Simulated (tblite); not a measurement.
# GFN2-xTB run of CH4S2Si (SMILES SC1[SiH2]S1)

What is the energy change on altering one bond length of CH4S2Si at GFN2-xTB? The job is set up through a Python script.

The results are computed with tblite 0.8.0.

20 further runs of the same task are left out: 20 set aside as unsound or not needed.

**1. The system as given**

The species is CH4S2Si (8 atoms), meant as a singlet with charge 0. As SMILES, `SC1[SiH2]S1`. Geometry: relaxed at GFN2-xTB. This is one conformer, not always the lowest.

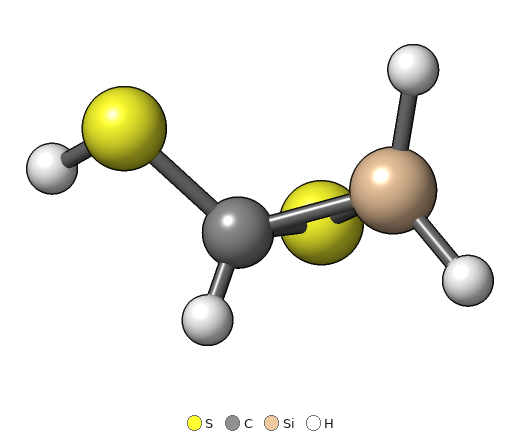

Viewed from a chosen angle; sulfur yellow, carbon grey, silicon light orange, hydrogen white.

**2. Energy and forces at GFN2-xTB**

File molecule.xyz:

```xyz
8

S      0.142810     1.783230    -0.828280
C     -0.401830     0.381790     0.152920
Si     0.759440    -1.072650     0.425540
S     -1.001600    -1.132220    -0.762040
H     -1.056130     2.122350    -1.301570
H     -1.115430     0.684500     0.907330
H      2.007340    -1.033520    -0.302820
H      0.665410    -1.733490     1.708920
```

File script.py:

```python
# GFN2-xTB energy and gradient
import json
import numpy as np
from tblite.interface import Calculator
from tblite.interface import symbols_to_numbers

symbols = list(map(str, np.loadtxt("molecule.xyz", skiprows=2, usecols=0, dtype=str, ndmin=1)))
numbers = np.array(symbols_to_numbers(symbols))
positions = np.loadtxt("molecule.xyz", skiprows=2, usecols=(1, 2, 3), ndmin=2) / 0.5291772

xtb = Calculator("GFN2-xTB", numbers, positions, charge=0, uhf=0)
xtb.set("verbosity", 0)
xtb.set("accuracy", 0.1)
xtb.add("spin-polarization", 1.0)
res = xtb.singlepoint()

print(f"total energy: {res.get('energy') * 27.211386:.8f} eV")
eps = np.atleast_2d(res.get("orbital-energies")) * 27.211386
occ = np.atleast_2d(res.get("orbital-occupations"))
filled = occ.sum(axis=0) if eps.shape[0] == 1 else occ[0]
homo = np.nonzero(filled > 0.5)[0].max()
print(f"HOMO {eps[0, homo]:.4f} eV")
if homo + 1 < eps.shape[1]:
    print(f"LUMO {eps[0, homo + 1]:.4f} eV, gap {eps[0, homo + 1] - eps[0, homo]:.4f} eV")
mu = res.get("dipole") * 2.541746
print(f"Dipole moment: {np.linalg.norm(mu):.4f} D, components " + " ".join(f"{c:.4f}" for c in mu))
q = res.get("charges")
g = res.get("gradient")
print("atom     charge      dE/dx        dE/dy        dE/dz   (Eh/bohr)")
for i, s in enumerate(symbols):
    print(f"{s:<2}{i + 1:<3} {q[i]:9.4f} {g[i, 0]:12.7f} {g[i, 1]:12.7f} {g[i, 2]:12.7f}")
print(f"gradient norm {np.linalg.norm(g):.6f} Eh/bohr")
out = {k: np.asarray(res.get(k)).tolist() for k in ("energy", "gradient", "charges", "dipole", "orbital-energies", "orbital-occupations")}
out.update(symbols=symbols, positions=(positions * 0.529177210903).tolist())
json.dump(out, open("results.json", "w"))
```

On the command line:

```
python script.py
```

The log of the run:

```text
total energy: -336.82190400 eV
HOMO -10.3352 eV
LUMO -6.7850 eV, gap 3.5501 eV
Dipole moment: 2.9986 D, components 1.5072 -0.7659 2.4765
atom     charge      dE/dx        dE/dy        dE/dz   (Eh/bohr)
S 1     -0.2817   -0.0000196    0.0000141    0.0001331
C 2     -0.0270    0.0002635   -0.0000259   -0.0004724
Si3      0.4767   -0.0000912    0.0000255    0.0001180
S 4     -0.2965   -0.0000847    0.0000094    0.0000671
H 5      0.1707    0.0000075   -0.0000362   -0.0000279
H 6      0.0380   -0.0001044   -0.0000230    0.0002141
H 7     -0.0315    0.0000169    0.0000410   -0.0000054
H 8     -0.0486    0.0000120   -0.0000049   -0.0000265
gradient norm 0.000639 Eh/bohr
```

Wall time 0.92 s (1 thread of Intel Xeon at 2.50GHz (Skylake/Cascade Lake), shared host).

**3. The distorted shape at the same level**

File geom.xyz:

```xyz
8

S      0.218037     2.311921    -1.855022
C     -0.326603     0.910481    -0.873822
Si     0.834667    -0.543959    -0.601202
S     -0.926373    -0.603529    -1.788782
H     -0.980903     2.651041    -2.328312
H     -1.040203     1.213191    -0.119412
H      2.082567    -0.504829    -1.329562
H      0.665410    -1.733490     1.708920
```

File job.py:

```python
import json
import numpy as np
from tblite.interface import Calculator
from tblite.interface import symbols_to_numbers

symbols = list(map(str, np.loadtxt("geom.xyz", skiprows=2, usecols=0, dtype=str, ndmin=1)))
numbers = np.array(symbols_to_numbers(symbols))
positions = np.loadtxt("geom.xyz", skiprows=2, usecols=(1, 2, 3), ndmin=2) / 0.5291772

tb = Calculator("GFN2-xTB", numbers, positions, charge=0, uhf=0)
tb.set("verbosity", 0)
tb.set("accuracy", 0.1)
tb.add("spin-polarization", 1.0)
wfn = tb.singlepoint()

print(f"total energy: {wfn.get('energy') * 27.211386:.8f} eV")
eps = np.atleast_2d(wfn.get("orbital-energies")) * 27.211386
occ = np.atleast_2d(wfn.get("orbital-occupations"))
filled = occ.sum(axis=0) if eps.shape[0] == 1 else occ[0]
homo = np.nonzero(filled > 0.5)[0].max()
print(f"HOMO {eps[0, homo]:.4f} eV")
if homo + 1 < eps.shape[1]:
    print(f"LUMO {eps[0, homo + 1]:.4f} eV, gap {eps[0, homo + 1] - eps[0, homo]:.4f} eV")
mu = wfn.get("dipole") * 2.541746
print(f"dipole: {np.linalg.norm(mu):.4f} D, components " + " ".join(f"{c:.4f}" for c in mu))
q = wfn.get("charges")
g = wfn.get("gradient")
print("atom     charge      dE/dx        dE/dy        dE/dz   (Eh/bohr)")
for i, s in enumerate(symbols):
    print(f"{s:<2}{i + 1:<3} {q[i]:9.4f} {g[i, 0]:12.7f} {g[i, 1]:12.7f} {g[i, 2]:12.7f}")
print(f"gradient norm {np.linalg.norm(g):.6f} Eh/bohr")
out = {k: np.asarray(wfn.get(k)).tolist() for k in ("energy", "gradient", "charges", "dipole", "orbital-energies", "orbital-occupations")}
out.update(symbols=symbols, positions=(positions * 0.529177210903).tolist())
json.dump(out, open("results.json", "w"))
```

On the command line:

```
python job.py
```

The log of the run:

```text
total energy: -334.04870144 eV
HOMO -10.5291 eV
LUMO -8.6727 eV, gap 1.8564 eV
dipole: 1.4165 D, components 1.3334 0.4710 0.0806
atom     charge      dE/dx        dE/dy        dE/dz   (Eh/bohr)
S 1     -0.2730   -0.0006050   -0.0014254    0.0011366
C 2     -0.0242    0.0005685   -0.0024070   -0.0064588
Si3      0.4849    0.0044036    0.0183538   -0.0335197
S 4     -0.2554   -0.0002858    0.0043534    0.0016273
H 5      0.1694    0.0000019   -0.0000216   -0.0001486
H 6      0.0429   -0.0002335    0.0003735   -0.0001497
H 7      0.0085   -0.0009188    0.0025130   -0.0024055
H 8     -0.1532   -0.0029308   -0.0217396    0.0399184
gradient norm 0.060340 Eh/bohr
```

Wall time 1.6 s (1 thread of Intel Xeon at 2.50GHz (Skylake/Cascade Lake), shared host).

**4. Results**

At GFN2-xTB:

| quantity | value |
| --- | --- |
| first shape: total energy | -12.37798 Eh |
| first shape: dipole moment | 3.00 D |
| first shape: HOMO energy | -10.34 eV |
| first shape: LUMO energy | -6.79 eV |
| first shape: HOMO–LUMO gap | 3.55 eV |
| first shape: largest force on an atom | 0.028 eV/Å |
| distorted shape: total energy | -12.27606 Eh |
| distorted shape: dipole moment | 1.42 D |
| distorted shape: HOMO energy | -10.53 eV |
| distorted shape: LUMO energy | -8.67 eV |
| distorted shape: HOMO–LUMO gap | 1.86 eV |
| distorted shape: largest force on an atom | 2.342 eV/Å |
| energy change with the Si3–H8 bond stretched from 1.447 to 2.604 Å | 2.773 eV |

With the Si3–H8 bond stretched from 1.447 to 2.604 Å the energy rises by 2.77 eV (268 kJ/mol). Mulliken charges (first shape) run from -0.30 on S4 to +0.48 on Si3.
